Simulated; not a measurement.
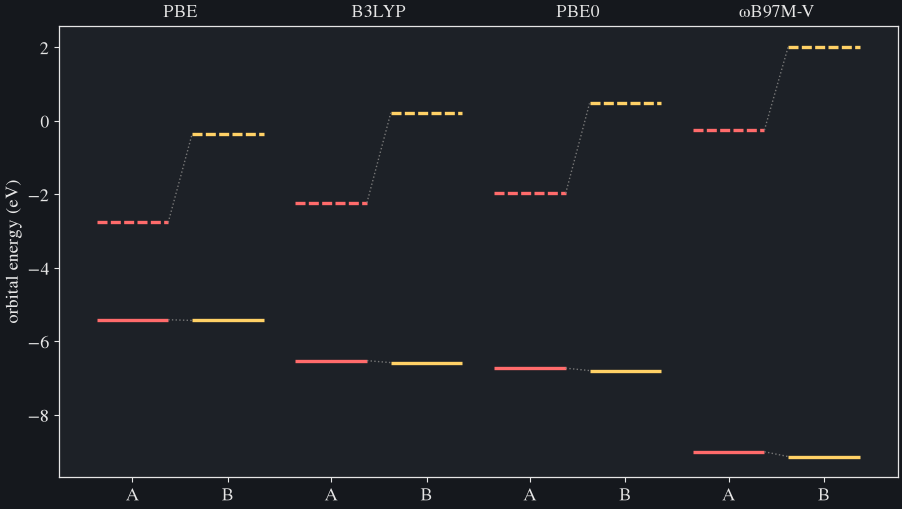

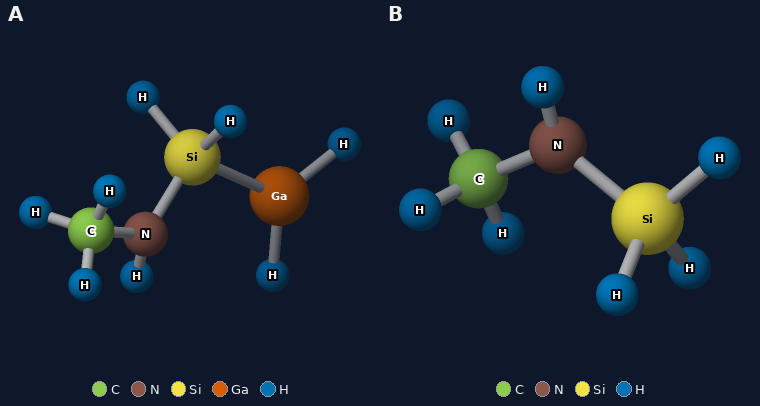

One change: A, CH₈GaNSi (SMILES CN[SiH2][GaH2]), becomes B, CH₇NSi (SMILES CN[SiH3]). GaH₂ on Si is replaced by H. HOMO (solid) and LUMO (dashed) computed in def2-TZVPP at PBE0-D4/def2-TZVP geometries, both minima by their frequencies, gas phase. Empty levels above zero depend strongly on the basis.

What does the change do to HOMO and LUMO?

PBE: the HOMO falls by 0.02 eV, the LUMO rises by 2.40 eV, and the separation goes from 2.64 to 5.07 eV. B3LYP: the HOMO falls by 0.05 eV, the LUMO rises by 2.44 eV, and the separation goes from 4.30 to 6.79 eV. PBE0: the HOMO falls by 0.07 eV, the LUMO rises by 2.44 eV, and the separation goes from 4.76 to 7.27 eV. ωB97M-V: the HOMO falls by 0.13 eV, the LUMO rises by 2.27 eV, and the separation goes from 8.75 to 11.15 eV.

Do the functionals agree on the effect?

They agree on the direction for both levels; the HOMO shift lies between −0.13 and −0.02 eV and the LUMO shift between 2.27 and 2.44 eV, while the separations themselves differ by up to 6.1 eV between functionals.

Known limits of this run: one conformer of each flexible molecule.
